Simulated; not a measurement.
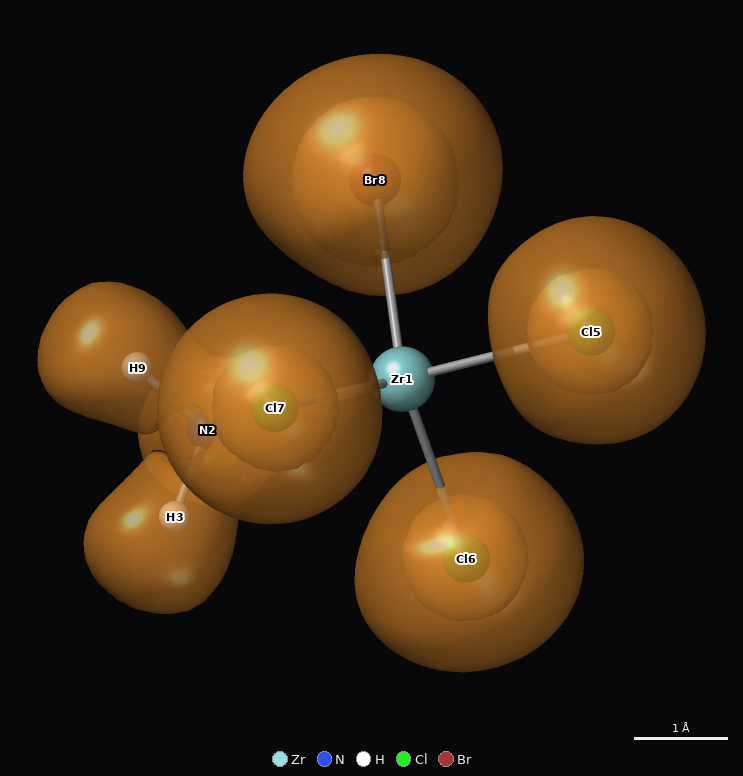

Figure. BrCl3H3NZr. Isosurface of the electron localisation function at 0.75 (orange), seen at a tilt. Core shells and regions of very low density are left out.

Core potentials replace the inner electrons of Zr.

Method: RKS PBE/def2-SVP.

```xyz
9

Zr    0.6271   -0.3310    0.0380
N    -0.2388   -0.4556    2.3196
H    -1.1859   -0.0564    2.3961
H     0.3532    0.0577    2.9888
Cl    1.4529   -0.1971   -2.1689
Cl    0.3125    1.9818    0.4556
Cl   -1.3010   -1.6505   -0.3633
Br    2.6105   -1.4622    1.1280
H    -0.2976   -1.4251    2.6637
```

What do the ELF domains correspond to?

At this value the surface marks out one region wrapped around Br (its valence shell), three regions wrapped around Cl (the valence shell of each) and one joined region spread over several atoms (H, N), in which their bonds and any lone pairs are merged.

Values along some short contacts:
Zr–Cl (2.36 Å): the ELF peaks at about 0.85 in the valence shell of Cl, 0.8 Å from its nucleus, and is about 0.30 at the midpoint. Zr–N (2.44 Å): the ELF peaks at about 0.95 in the valence shell of N, 0.7 Å from its nucleus, and is about 0.20 at the midpoint.

Cost: the PBE/def2-SVP relaxation behind this (9 atoms in its input) took 26 s of wall time on 4 threads of Intel Xeon 6975P-C (Granite Rapids), with a peak memory of 0.27 GiB. Launch command: `dft run input.yaml --threads 4 --pin off --max-ram 5120MiB --backend cpu --events-out ev --progress --plain --runs-dir out`. The host was shared with other jobs. The program was a development build.
